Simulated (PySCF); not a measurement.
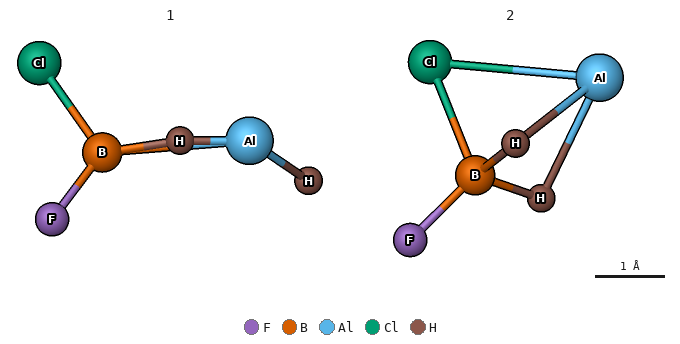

Two geometries of AlBH2ClF, drawn at one scale. One is the start of a relaxation, the other its converged end. A ball-and-stick model, seen at a tilt.

Level of theory: RKS PBE-D4/def2-SVP, density fitting (PySCF). 

**Which geometry has the lower energy?**

Structure 2 is the relaxed one. Over 49 geometry steps the energy falls by 200.1 kcal/mol. The largest move after the best rigid fit is that of an H atom, 1.60 Å. By element the largest moves are H 1.60 Å, Al 1.00 Å, Cl 0.75 Å, B 0.59 Å, F 0.58 Å. Some distances before and after: B–H 3.243 → 1.284 Å, Al–H 1.015 → 2.018 Å, Al–Cl 3.350 → 2.541 Å, Al–H 1.588 → 2.016 Å. Bond angles that change, for instance: Al–B–H 8.0° → 60.7°, F–B–Al 127.2° → 172.7°, Al–B–Cl 117.4° → 72.6°.

The PySCF run behind this (6 atoms in its input) took 1.9 min on 2 threads of AMD EPYC 9B45. The host was shared with other jobs.
